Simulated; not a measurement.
# 1T-PbI2 bilayer (AA) in a perpendicular field

What dipole does a perpendicular field induce in the 1T-PbI2 bilayer (AA), and does the gap follow? A positive field points along +c.

Program: an electronic-structure code. Level of theory: plane-wave DFT, PBE-D3(BJ), built-in PAW, in the first sound run; inputs show where later runs differ. Results are calculated unless marked as measured.

### 1. The structure

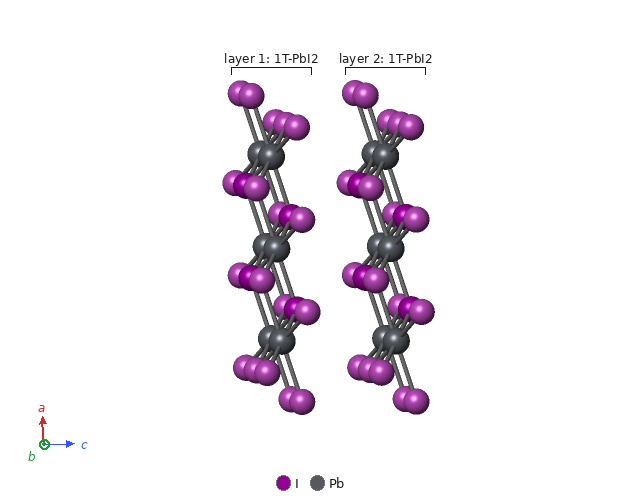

Start, viewed from the side, with the c axis across the page; iodine purple, lead dark grey. 2×1×1 cells are drawn. Some periodic images of atoms are drawn too.

The cell holds 6 atoms: 4 I and 2 Pb. Cell: a = 4.660 Å, b = 4.660 Å, c = 44.778 Å, α = 90.0°, β = 90.0°, γ = 120.0°. Regions: layer 1: 1T-PbI2, 3 atoms (2 I and 1 Pb); layer 2: 1T-PbI2, 3 atoms (2 I and 1 Pb). Vacuum lies along c.

As a file:

```cif
data_structure
_symmetry_space_group_name_H-M 'P 1'
_symmetry_Int_Tables_number 1
_cell_length_a 4.6600
_cell_length_b 4.6600
_cell_length_c 44.7777
_cell_angle_alpha 90.000
_cell_angle_beta 90.000
_cell_angle_gamma 120.000
_cell_volume 842.10
loop_
_atom_site_label
_atom_site_type_symbol
_atom_site_fract_x
_atom_site_fract_y
_atom_site_fract_z
_atom_site_occupancy
I1 I 0.66667 0.33333 0.42320 1
Pb2 Pb 0.00000 0.00000 0.44318 1
I3 I 0.33333 0.66667 0.46315 1
I4 I 0.66667 0.33333 0.53685 1
Pb5 Pb 0.00000 0.00000 0.55682 1
I6 I 0.33333 0.66667 0.57680 1
```

### 2. Relaxing the slab

The starting cell is a guess, so the in-plane lattice and the atoms are relaxed first, with the slab cut off from its images along the normal.

File input.yaml:

```yaml
crystal:
  lattice:
    - [4.66, 0.0, 0.0]
    - [-2.33, 4.0356783816, 0.0]
    - [0.0, 0.0, 44.7777087644]
  atoms:
    - { symbol: I, position: [0.6666666667, 0.3333333333, 0.4232016448] }
    - { symbol: Pb, position: [0.0, 0.0, 0.4431764764] }
    - { symbol: I, position: [0.3333333333, 0.6666666667, 0.463151308] }
    - { symbol: I, position: [0.6666666667, 0.3333333333, 0.536848692] }
    - { symbol: Pb, position: [0.0, 0.0, 0.5568235236] }
    - { symbol: I, position: [0.3333333333, 0.6666666667, 0.5767983552] }
  periodic: [true, true, false]
kpoints:
  mp_grid: { grid: [12, 12, 1] }
hamiltonian:
  xc: pbe
  dispersion: d3bj
scf:
  occupations: { method: fermi_dirac, width: 0.05 }
  convergence: { dr2_threshold: 1.0e-09 }
relax:
  f_tol: 0.004
  max_steps: 90
  cell: {}
output:
  write_potential: true
  write_density: true
  volumetric_format: npy
```

On the command line:

```
$ dft run input.yaml --threads 4 --pin off --max-ram 12288MiB --backend cpu --events-out ev --progress --plain --runs-dir out
```

Numbers of over 12 decimals in the logs are rounded to 6 here.

The program printed:

```text
Warning: relax.cell: scf.convergence.dr2_threshold = 1e-9 eV is looser than the 2.10631962002e-10 eV advised for a relaxation that steers and ends on the stress (1e-10 eV for each atom of the cell: 6, times the square of relax.cell.stress_2d_tol = 0.05 N/m over 16.9 Å (the atoms' height at the walk's start and 5 Å past either face), 2.962e-2 GPa, over a crystal's default 0.05). What an SCF threshold leaves in a stress goes as its square root, and in the free energy as the threshold itself, and one threshold admits the most on a small cell: [figures from the program's tests cut] Set scf.convergence.dr2_threshold to 2.10631962002e-10 eV or tighter. [rest of the remark cut]
Engine: dft, x86_64-unknown-linux-gnu
Pseudopotentials: kind: paw
Pseudopotential: I, paw, valence charge 17, recommended cutoff 420 eV (normal), I.paw
Pseudopotential: Pb, paw, valence charge 14, recommended cutoff 420 eV (normal), Pb.paw
Functional definition: PBE
  parameter kappa = 0.804
  parameter beta = 0.066725
  exchange = pbe_x(kappa = kappa, mu = beta*pi^2/3)
  correlation = pbe_c(beta = beta)
Crystal: 6 atoms, lattice volume = 842.101 Å³
Basis set: ecut = 420 eV, 16535 PW (Γ), exchange–correlation on 64×64×600 points (8 copies of the dense FFT grid, shifted against one another)
Bands: 58, of which v1, the nominal top of the filled ones, is band 48 counted from 1 (47 counted from 0)
Symmetry: 12 space group operations
Space group: P-3m1 (ITA 164), of the structure as read, at distance tolerance 9.4e-5 Å
k-points: 19 of 144
Non-local potential: I, projectors of the file, l = 0: 2, l = 1: 2, l = 2: 2, l = 3: 2
Non-local potential: Pb, projectors of the file, l = 0: 2, l = 1: 2, l = 2: 2, l = 3: 2
PAW form: soft (Blöchl's): semilocal exchange-correlation on the pseudo side does not see the compensation charge
PAW one-centre angular grid: I, 590 points (default); XC on 64 Gauss nodes
PAW one-centre angular grid: Pb, 590 points (default); XC on 64 Gauss nodes
Initial density: superposition of atomic densities (neutral atoms: chi_scale 0, normalization atom), corrected by the library's trained network
Initial wavefunctions: pseudopotential atomic-orbital guess
Functional: x = pbe(κ = 0.804, μ = 0.219515), c = pbe(β = 0.066725)
SCF iter   1: F=—  HF=-53862.605996 eV  |F-HF|=—  |Δ(HF+E_count)|=         —  Δρ=1.19e-3  dr2=3.24e-2  ethr=1.77e-3  ⟨swp⟩=19.6  Hψ=8100  notcnv=0  defer=14
preconditioner: auto → Resta (q_TF=auto, 1.900 Å⁻¹)  ε∞=1.5  [insulator: Δε(μ)=1.223 eV  Ē_g=14.053 eV  σ=0.050 eV  W_gap=1.00  n_scr=116 (ndim 8)  ℏωp=9.6 eV  f_vac=0.762  D(μ)=0.00/eV (n_scr^D=0)  ε∞_Penn≈1.5  vacuum switching on, ρ_ref=1.4e-2 e/Å³]
SCF iter   2: F=—  HF=-53862.608825 eV  |F-HF|=—  |Δ(HF+E_count)|=   2.83e-3  Δρ=7.21e-4  dr2=1.40e-2  ethr=3.38e-5  ⟨swp⟩=4.2  Hψ=2947  notcnv=0  defer=67
SCF iter   3: F=—  HF=-53862.608184 eV  |F-HF|=—  |Δ(HF+E_count)|=   6.42e-4  Δρ=4.14e-4  dr2=4.74e-3  ethr=1.46e-5  ⟨swp⟩=3.4  Hψ=2062  notcnv=0  defer=67
SCF iter   4: F=—  HF=-53862.608263 eV  |F-HF|=—  |Δ(HF+E_count)|=   7.89e-5  Δρ=2.05e-4  dr2=6.19e-4  ethr=4.94e-6  ⟨swp⟩=2.7  Hψ=1542  notcnv=0  defer=67
SCF iter   5: F=—  HF=-53862.608695 eV  |F-HF|=—  |Δ(HF+E_count)|=   4.32e-4  Δρ=6.56e-5  dr2=4.37e-5  ethr=6.45e-7  ⟨swp⟩=3.5  Hψ=2247  notcnv=0  defer=67
SCF iter   6: F=—  HF=-53862.608755 eV  |F-HF|=—  |Δ(HF+E_count)|=   6.03e-5  Δρ=1.92e-5  dr2=4.02e-6  ethr=4.55e-8  ⟨swp⟩=3.9  Hψ=2581  notcnv=0  defer=67
SCF iter   7: F=—  HF=-53862.608790 eV  |F-HF|=—  |Δ(HF+E_count)|=   3.53e-5  Δρ=3.96e-6  dr2=1.71e-7  ethr=4.18e-9  ⟨swp⟩=3.1  Hψ=2073  notcnv=0  defer=70
SCF iter   8: F=—  HF=-53862.608790 eV  |F-HF|=—  |Δ(HF+E_count)|=   1.24e-7  Δρ=1.44e-6  dr2=1.25e-8  ethr=1.78e-10  ⟨swp⟩=3.4  Hψ=2378  notcnv=0  defer=71
SCF iter   9: F=—  HF=-53862.608790 eV  |F-HF|=—  |Δ(HF+E_count)|=   4.56e-8  Δρ=6.81e-7  dr2=2.89e-9  ethr=1.30e-11  ⟨swp⟩=3.1  Hψ=2345  notcnv=0  defer=71
SCF iter  10: F=-53862.608790 eV  HF=-53862.608790 eV  |F-HF|=6.33e-10  |Δ(HF+E_count)|=  1.46e-11  Δρ=1.25e-7  dr2=8.56e-11  ethr=1.04e-12  ⟨swp⟩=12.7  Hψ=8295  notcnv=0
SCF 1 converged in 10 iterations: F = -53862.608790 eV  dr2 = 8.56e-11
  greatest PAW one-centre occupation: 0.999 electrons in one spin orbital (limit 2), on the I atom at site 3 (counted from 0), in its partial waves of l = 2
relax step   1: F+E_penalty+E_count = -53862.60879041 eV  Δ(F+E_penalty+E_count) = +0.000e0 eV  max|allowed force component| = 4.158e0 eV/Å  Δτ_max = 0.0000 Å  P = +33.302 N/m  Ω = 842.101 Å³  fix = [c, alpha, beta]  reactions: c +0.000 N/m  (10 SCF iters, accepted)
Crystal: 6 atoms, lattice volume = 877.505 Å³
Basis set: ecut = 420 eV, 16991 PW (Γ), exchange–correlation on 64×64×600 points (8 copies of the dense FFT grid, shifted against one another)
Initial density: handed on by an earlier stage of this run
Initial wavefunctions: those handed on with the density
iter 1 solved again at ethr=6.48e-5 eV; its pass at ethr=3.10e-3 eV (dr2=6.22e-2 eV) is discarded
SCF iter   1: F=—  HF=-53866.472237 eV  |F-HF|=—  |Δ(HF+E_count)|=         —  Δρ=1.76e-3  dr2=6.41e-2  ethr=6.48e-5  ⟨swp⟩=4.7  Hψ=8049  notcnv=0
preconditioner: auto → Resta (q_TF=auto, 1.887 Å⁻¹)  ε∞=1.5  [insulator: Δε(μ)=1.395 eV  Ē_g=13.738 eV  σ=0.050 eV  W_gap=1.00  n_scr=116 (ndim 8)  ℏωp=9.4 eV  f_vac=0.757  D(μ)=0.00/eV (n_scr^D=0)  ε∞_Penn≈1.5  vacuum switching on, ρ_ref=1.4e-2 e/Å³]
SCF iter   2: F=—  HF=-53866.455855 eV  |F-HF|=—  |Δ(HF+E_count)|=   1.64e-2  Δρ=8.22e-4  dr2=5.51e-3  ethr=6.48e-5  ⟨swp⟩=4.3  Hψ=2222  notcnv=0  defer=8
SCF iter   3: F=—  HF=-53866.456284 eV  |F-HF|=—  |Δ(HF+E_count)|=   4.29e-4  Δρ=4.24e-4  dr2=4.01e-3  ethr=5.74e-6  ⟨swp⟩=3.6  Hψ=2234  notcnv=0  defer=8
SCF iter   4: F=—  HF=-53866.456119 eV  |F-HF|=—  |Δ(HF+E_count)|=   1.65e-4  Δρ=2.33e-4  dr2=1.39e-3  ethr=4.18e-6  ⟨swp⟩=2.6  Hψ=1682  notcnv=0  defer=8
SCF iter   5: F=—  HF=-53866.456061 eV  |F-HF|=—  |Δ(HF+E_count)|=   5.79e-5  Δρ=9.70e-5  dr2=1.70e-4  ethr=1.45e-6  ⟨swp⟩=2.2  Hψ=1494  notcnv=0  defer=8
SCF iter   6: F=—  HF=-53866.456073 eV  |F-HF|=—  |Δ(HF+E_count)|=   1.20e-5  Δρ=2.14e-5  dr2=5.74e-6  ethr=1.77e-7  ⟨swp⟩=2.9  Hψ=1757  notcnv=0  defer=8
SCF iter   7: F=—  HF=-53866.456110 eV  |F-HF|=—  |Δ(HF+E_count)|=   3.75e-5  Δρ=6.40e-6  dr2=2.14e-7  ethr=5.98e-9  ⟨swp⟩=3.3  Hψ=2192  notcnv=0  defer=10
SCF iter   8: F=—  HF=-53866.456110 eV  |F-HF|=—  |Δ(HF+E_count)|=   6.84e-8  Δρ=2.87e-6  dr2=5.23e-8  ethr=2.23e-10  ⟨swp⟩=3.0  Hψ=2310  notcnv=0  defer=10
[...]
relax step   8: F+E_penalty+E_count = -53869.81958600 eV  Δ(F+E_penalty+E_count) = -1.103e-1 eV  max|allowed force component| = 9.132e-2 eV/Å  Δτ_max = 0.2000 Å  P = -0.616 N/m  Ω = 883.559 Å³  energy of the carried Pulay correction = -1.450e-3 eV  fix = [c, alpha, beta]  reactions: c -0.000 N/m  (9 SCF iters, accepted)
relax step   9: F+E_penalty+E_count = -53869.90086846 eV  Δ(F+E_penalty+E_count) = -8.128e-2 eV  max|allowed force component| = 7.113e-2 eV/Å  Δτ_max = 0.1951 Å  P = -0.408 N/m  Ω = 853.150 Å³  energy of the carried Pulay correction = -3.934e-4 eV  fix = [c, alpha, beta]  reactions: c -0.000 N/m  (9 SCF iters, accepted)
relax step  10: F+E_penalty+E_count = -53869.94960718 eV  Δ(F+E_penalty+E_count) = -4.874e-2 eV  max|allowed force component| = 3.633e-2 eV/Å  Δτ_max = 0.1948 Å  P = -0.159 N/m  Ω = 824.351 Å³  energy of the carried Pulay correction = +6.429e-4 eV  fix = [c, alpha, beta]  reactions: c -0.000 N/m  (10 SCF iters, accepted)
relax step  11: F+E_penalty+E_count = -53869.96570270 eV  Δ(F+E_penalty+E_count) = -1.610e-2 eV  max|allowed force component| = 2.242e-2 eV/Å  Δτ_max = 0.1866 Å  P = +0.145 N/m  Ω = 799.488 Å³  energy of the carried Pulay correction = +1.567e-3 eV  fix = [c, alpha, beta]  reactions: c +0.000 N/m  (10 SCF iters, accepted)
relax step  12: F+E_penalty+E_count = -53869.96659373 eV  Δ(F+E_penalty+E_count) = -8.910e-4 eV  max|allowed force component| = 6.148e-3 eV/Å  Δτ_max = 0.0363 Å  P = -0.052 N/m  Ω = 805.576 Å³  energy of the carried Pulay correction = +1.338e-3 eV  fix = [c, alpha, beta]  reactions: c -0.000 N/m  (9 SCF iters, accepted)
relax step  13: F+E_penalty+E_count = -53869.96670286 eV  Δ(F+E_penalty+E_count) = -1.091e-4 eV  max|allowed force component| = 1.144e-3 eV/Å  Δτ_max = 0.0038 Å  P = -0.002 N/m  Ω = 804.358 Å³  energy of the carried Pulay correction = +1.384e-3 eV  fix = [c, alpha, beta]  reactions: c -0.000 N/m  (7 SCF iters, accepted)
Initial wavefunctions: pseudopotential atomic-orbital guess (no wavefunctions were taken with the density)
iter 1 solved again at ethr=1.23e-6 eV; its pass at ethr=3.10e-3 eV (dr2=1.18e-3 eV) is discarded
SCF iter   1: F=—  HF=-53869.965450 eV  |F-HF|=—  |Δ(HF+E_count)|=         —  Δρ=2.42e-5  dr2=9.12e-7  ethr=1.23e-6  ⟨swp⟩=4.9  Hψ=10212  notcnv=0
eigensolver tolerance schedule: the retry pair's looser diagonalisation over-reported the residual by 1296.22 of it (diagonalisation noise at 1.06 of the residual, at the tolerance the schedule requests for it); recorded, not acted on — ethr = c·dr2/N_el stays at c = 1.0e-1
preconditioner: auto → Resta (q_TF=auto, 1.914 Å⁻¹)  ε∞=1.5  [insulator: Δε(μ)=2.446 eV  Ē_g=13.269 eV  σ=0.050 eV  W_gap=1.00  n_scr=116 (ndim 8)  ℏωp=9.8 eV  f_vac=0.681  D(μ)=0.00/eV (n_scr^D=0)  ε∞_Penn≈1.5  vacuum switching on, ρ_ref=1.3e-2 e/Å³]
SCF iter   2: F=—  HF=-53869.965517 eV  |F-HF|=—  |Δ(HF+E_count)|=   6.67e-5  Δρ=1.16e-5  dr2=1.90e-7  ethr=9.50e-10  ⟨swp⟩=4.4  Hψ=3288  notcnv=0
SCF iter   3: F=—  HF=-53869.965517 eV  |F-HF|=—  |Δ(HF+E_count)|=   2.37e-7  Δρ=2.97e-6  dr2=7.44e-8  ethr=1.98e-10  ⟨swp⟩=2.8  Hψ=2130  notcnv=0
SCF iter   4: F=—  HF=-53869.965517 eV  |F-HF|=—  |Δ(HF+E_count)|=  1.09e-10  Δρ=9.29e-7  dr2=1.28e-8  ethr=7.75e-11  ⟨swp⟩=3.7  Hψ=2314  notcnv=0
SCF iter   5: F=—  HF=-53869.965517 eV  |F-HF|=—  |Δ(HF+E_count)|=   1.48e-9  Δρ=3.83e-7  dr2=9.40e-9  ethr=1.34e-11  ⟨swp⟩=3.3  Hψ=1899  notcnv=0
SCF iter   6: F=-53869.965517 eV  HF=-53869.965517 eV  |F-HF|=3.49e-10  |Δ(HF+E_count)|=   1.20e-9  Δρ=1.51e-7  dr2=2.25e-10  ethr=1.04e-12  ⟨swp⟩=14.6  Hψ=8009  notcnv=0
SCF 14 converged in 6 iterations: F = -53869.965517 eV  dr2 = 2.25e-10
relax step  14: F+E_penalty+E_count = -53869.96551707 eV  Δ(F+E_penalty+E_count) = +1.186e-3 eV  max|allowed force component| = 1.136e-3 eV/Å  Δτ_max = 0.0000 Å  P = -0.007 N/m  Ω = 804.358 Å³  fix = [c, alpha, beta]  reactions: c -0.000 N/m  stress off target by 7.20e-3 N/m on what of the cell is left free  SCF on the basis re-selected at this cell (its energy is not comparable with the rows above)  (6 SCF iters)
basis re-selected at this cell: Δ(F+E_penalty+E_count) = +1.186e-3 eV, ΔP = -0.005 N/m vs the last step (what re-selecting the basis moved, of the pressure what is left beyond the Pulay correction that the steps carried, after the strain that the cell walked since its last selection, with what the two solves' SCF thresholds leave and, on support functions, any second-order correction that the steps lacked; it is no m [...]
WARN: The output density's exchange-correlation potential varies sharply where the density is thin. Do not read a vacuum level from v_tot or v_xc, or from such a field of the output density. On a cell that repeats whose density bears no net charge and no dipole along the vacuum's axis use v_es (v_loc + v_h of the components); under efield.dipole_correction with no amplitude use v_es + v_field, which holds any externa [...]
SCF converged after 6 iterations
Free energy (F): -53869.965517 eV
Harris-Foulkes:  -53869.965517 eV  (|F-HF|=3.49e-10)
Internal energy: -53869.965517 eV  (E = F + TS)
E sigma→0 (E₀):  -53869.965517 eV
Fermi energy:    -4.954543 eV
--- Per-component energies (eV) ---
  E_band       = -2821.812433
  E_kinetic    = 1326.857892
  E_local      = -322761.125360  (includes V_loc(G=0)·N_el)
  E_nonlocal   = 336.005942
  E_hartree    = 160689.622936
  E_xc         = -953.623901
  E_vxc        = -778.277024  (∫ρ·V_xc dr)
  E_paw        = -40069.679500  (= ΣΔE_a)
  E_vpaw       = -2324.515894  (= ΣTr[D̂ρ^β])
  E_aug_tail   = 0.000094  (compensation charges beyond the density's cutoff)
  E_ewald      = 147563.524815
  E_disp       = -1.548435  (pairwise vdW)
  E_smearing   = -0.000000  (= −TS)
  E_closure    = -0.000000  (closes the sum)
  Σ components = -53869.965517   (vs F -53869.965517, Δ=0.00e0)
--- Forces (eV/Å), atoms counted from 1 ---
  atom   1  I      0.00000000    -0.00000000    -0.00075740
  atom   2  Pb     0.00000000     0.00000000     0.00057895
  atom   3  I      0.00000000     0.00000000     0.00113557
  atom   4  I     -0.00000000    -0.00000000    -0.00113557
  atom   5  Pb     0.00000000    -0.00000000    -0.00057895
  atom   6  I     -0.00000000     0.00000000     0.00075740
  max |Σ_I F_I| component: 2.17e-19 eV/Å
--- 2D stress c σ (N/m, compression-positive) ---
       -0.007196      -0.000000      -0.000000
       -0.000000      -0.007196       0.000000
       -0.000000       0.000000      -0.000000
  P = ½ c Tr σ = -0.0072 N/m
--- Band table (eV; the first three rows and the last of 19) ---
  k-point 0: bands = [... 44 lower, -6.8955, -6.8378, -6.8378, -6.2816, -3.8097, -3.6667, -2.8903, -2.8903, ... 6 higher]
  k-point 1: bands = [... 44 lower, -6.9104, -6.8160, -6.5499, -6.2556, -3.5897, -3.4848, -2.9144, -2.8285, ... 6 higher]
  k-point 2: bands = [... 44 lower, -6.9324, -6.8090, -6.4087, -6.2770, -3.3546, -3.1604, -2.8130, -2.6772, ... 6 higher]
  k-point 18: bands = [... 44 lower, -7.0693, -7.0693, -6.7054, -6.3810, -2.6784, -2.6784, -2.2105, -2.2105, ... 6 higher]
  ° read free of the cell's end (the report's vacuum.weakly_bound_levels)
--- Relaxed structure (13 steps of the walk, 13 accepted, 1 SCFs on fresh bases) ---
  F+E_penalty+E_count = -53869.96551707 eV   max|allowed force component| = 1.136e-3 eV/Å   (the final SCF, on the basis selected at the relaxed cell)
  cell:  # Å, volume = 804.3579 Å³
    - [4.554371, 0, 0]
    - [-2.277186, 3.944201, 0]
    - [0, 0, 44.7777087644]
  atoms:
    - { symbol: I, position: [0.666667, 0.333333, 0.379310] }
    - { symbol: Pb, position: [-2.6387325957511044e-17, 0, 0.421755] }
    - { symbol: I, position: [0.333333, 0.666667, 0.464075] }
    - { symbol: I, position: [0.666667, 0.333333, 0.535925] }
    - { symbol: Pb, position: [2.6387325957511044e-17, 0, 0.578245] }
    - { symbol: I, position: [0.333333, 0.666667, 0.620690] }
```

The job ended after 1.8 min (4 threads of Intel Xeon 6975P-C (Granite Rapids), shared host; peak memory 1.9 GiB; 7.2 min of CPU time).

Relaxation path:

| step | energy less that of the first step (eV) | largest force component (eV/Å) | volume (Å³) |
| --- | --- | --- | --- |
| 1 | 0.0000 | 4.1580 | 842.10 |
| 2 | -3.8473 | 2.6062 | 877.50 |
| 3 | -5.6361 | 1.6283 | 897.93 |
| 4 | -6.4533 | 0.9287 | 913.44 |
| 5 | -6.8025 | 0.4825 | 924.48 |
| 6 | -6.9811 | 0.2444 | 926.89 |
| 7 | -7.1005 | 0.1249 | 916.82 |
| 8 | -7.2108 | 0.0913 | 883.56 |
| 9 | -7.2921 | 0.0711 | 853.15 |
| 10 | -7.3408 | 0.0363 | 824.35 |
| 11 | -7.3569 | 0.0224 | 799.49 |
| 12 | -7.3578 | 0.0061 | 805.58 |
| 13 | -7.3579 | 0.0011 | 804.36 |
| 14* | -7.3567 | 0.0011 | 804.36 |

Relaxation steps marked * repeat the geometry before them on a plane-wave basis chosen anew for their cell, so energy and pressure can jump there.

Forces are held to the 12 operations that the run works with; a distortion that breaks them can't arise in this run.

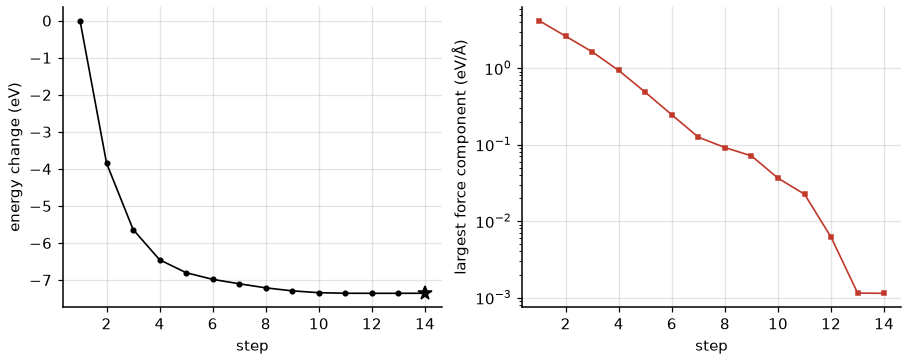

Energy and largest force along the relaxation. Stars mark steps on a basis chosen anew.

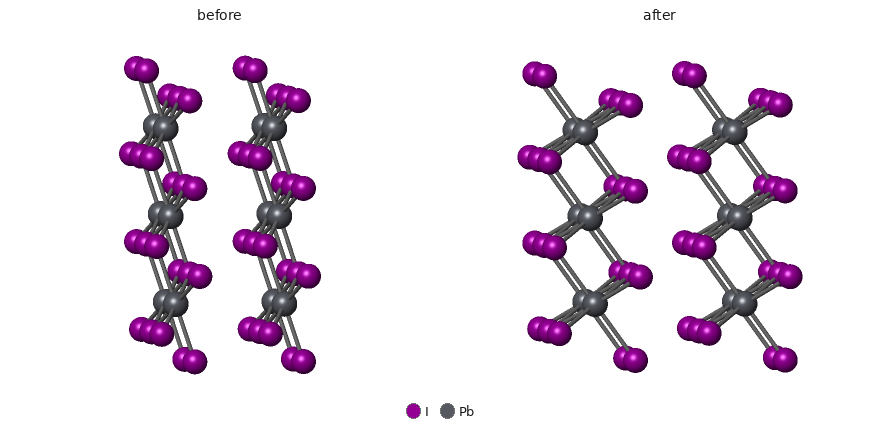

Before and after, at one scale.

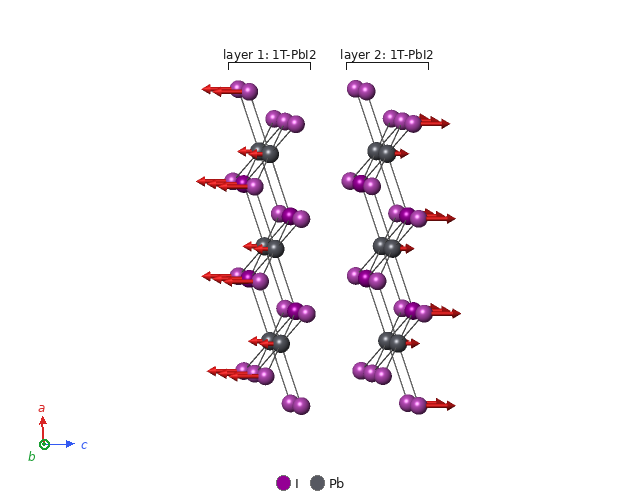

Displacements in the relaxation, scaled, measured against the changing cell; the longest in the cell stands for 1.97 Å. 2×1×1 cells are drawn. Some periodic images of atoms are drawn too.

| cell as run | before | after | change |
| --- | --- | --- | --- |
| a (Å) | 4.660 | 4.554 | -2.3 % |
| b (Å) | 4.660 | 4.554 | -2.3 % |

The atoms that moved most (Å, along periodic axes as changes of fractional coordinates times the final cell, across vacuum about the mean position):

| atom | dx | dy | dz | length |
| --- | --- | --- | --- | --- |
| I1 | 0.000 | 0.000 | -1.965 | 1.965 |
| I6 | 0.000 | 0.000 | 1.965 | 1.965 |
| Pb2 | 0.000 | 0.000 | -0.959 | 0.959 |
| Pb5 | 0.000 | 0.000 | 0.959 | 0.959 |
| I3 | 0.000 | 0.000 | 0.041 | 0.041 |
| I4 | 0.000 | 0.000 | -0.041 | 0.041 |

The relaxed structure:

```cif
data_structure
_symmetry_space_group_name_H-M 'P 1'
_symmetry_Int_Tables_number 1
_cell_length_a 4.5544
_cell_length_b 4.5544
_cell_length_c 44.7777
_cell_angle_alpha 90.000
_cell_angle_beta 90.000
_cell_angle_gamma 120.000
_cell_volume 804.36
loop_
_atom_site_label
_atom_site_type_symbol
_atom_site_fract_x
_atom_site_fract_y
_atom_site_fract_z
_atom_site_occupancy
I1 I 0.66667 0.33333 0.37931 1
Pb2 Pb 0.00000 0.00000 0.42176 1
I3 I 0.33333 0.66667 0.46408 1
I4 I 0.66667 0.33333 0.53592 1
Pb5 Pb 0.00000 0.00000 0.57824 1
I6 I 0.33333 0.66667 0.62069 1
```

This step gave:

* gap on the k-mesh: 2.446 eV

The lattice constant a goes from 4.660 to 4.554 Å.

(Continued in part 2 of 4.)

[Logs are printed without paths, hosts, clocks, repeated set-up lines and the standing remarks that a program may print on its own settings, such as how far it seeks lower states.]

[Hosts, paths, dates, database ids (printed as entryN), source tags and the programs' standing remarks are cut or masked in the printed files.]

[Maps of the electrostatic potential energy from the program leave out the sawtooth potential of an applied field or a dipole correction, so their vacuum need not be flat; planar profiles and work functions include it.]
